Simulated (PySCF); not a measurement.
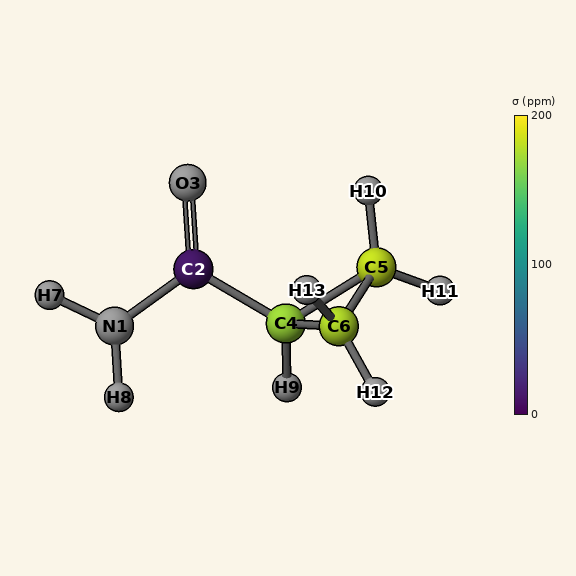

Atoms are coloured by their isotropic NMR shieldings (C only, the others grey). Geometry: an image of a reaction path computed with GFN2-xTB, not a minimum. Properties computed with GIAO PBE0/pcSseg-1 NMR shielding, non-relativistic, gas phase (PySCF 2.14.0).

List the isotropic NMR shieldings of the C atoms.

```
atom  σ (ppm)
  C2     13.9
  C4    170.7
  C5    182.4
  C6    177.5
```

Cost: the PBE0/pcSseg-1 NMR shielding run behind this (13 atoms in its input) took 9.9 s of wall time on one thread of Arm Neoverse V1, with a peak memory of 0.7 GiB. The host was shared with other jobs, which can slow a run.
